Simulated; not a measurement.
# 1T-SnS₂ bilayer: electron bands

1T-SnS₂ bilayer; a = 3.667 Å in the plane. These bands were calculated with the PBE functional (a plane-wave cutoff of 420 eV and 18 × 18 × 1 k-points). Zero is the top of the valence band.

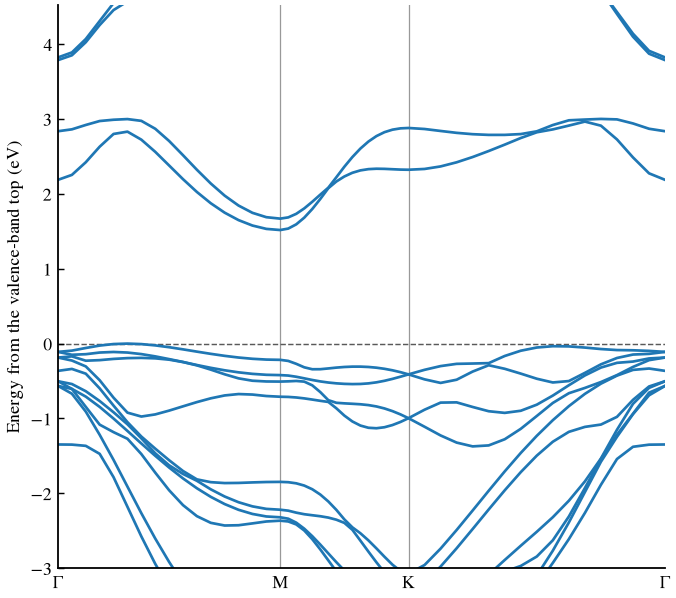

Along this path the valence-band top lies between Γ and M (about 31 % of the way from Γ) and the conduction-band bottom at M. The gap between them is 1.52 eV and indirect; the smallest vertical gap is 1.73 eV, at M. PBE as a rule gives too small a gap, so the measured one is probably larger. Spin–orbit coupling is left out.

Cost of the run (SCF, bands and DOS, PBE-D3(BJ), SnS2, 6 atoms, k-mesh 18×18×1, cutoff 420 eV): 64 s of wall time on 2 threads of Arm Neoverse N1, shared host.
